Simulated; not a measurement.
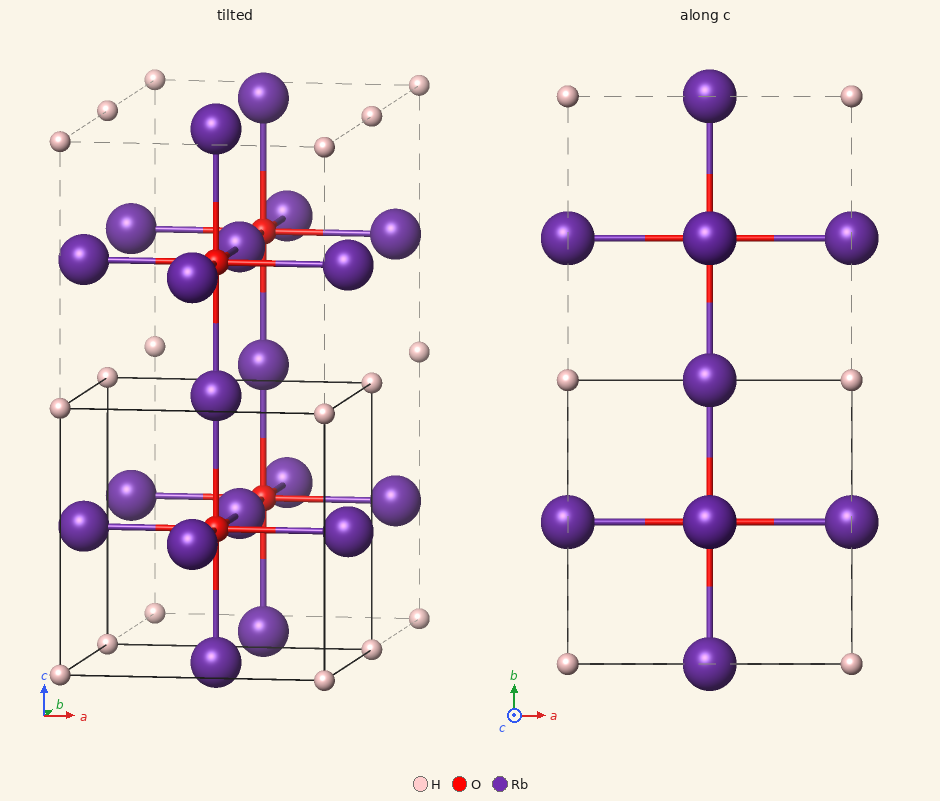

Ball-and-stick representation of a periodic structure, projected slightly off an axis and along the c axis. A block of 1×2×2 cells is shown, with one conventional unit cell in solid outline.

Rb3HO, space group Pm-3m (No. 221), a = 5.39 Å, b = 5.39 Å, c = 5.39 Å, α = 90.00°, β = 90.00°, γ = 90.00°.

The numbers come from DFT PBE, scalar-relativistic, plane waves, PAW, using plane waves up to 420 eV, k-grid 6×6×6, no spin polarisation.

**Metal or not?**

A semiconductor at this level, with a gap of 1.12 eV on the k-mesh (the true edges may lie between mesh points, so the gap can be somewhat smaller).

**What pressure does the cell stand under at this volume?**

The computed pressure is 1.2 GPa (compressed: it would expand).

It goes back to a structure type filled with these elements by a generator (whether the compound takes this form wasn't checked). Earlier steps of the study may have refined or changed the cell and positions. It was run through an electronic-structure code as a DFT input.

The PBE elastic-constant run behind this (5 atoms in its input) needed 26 s on one thread (processor not recorded). The command was `dft run input.yaml --threads 1 --pin off --max-ram 1228MiB --backend cpu --events-out ev --progress --plain --runs-dir out`. The program was a development build.
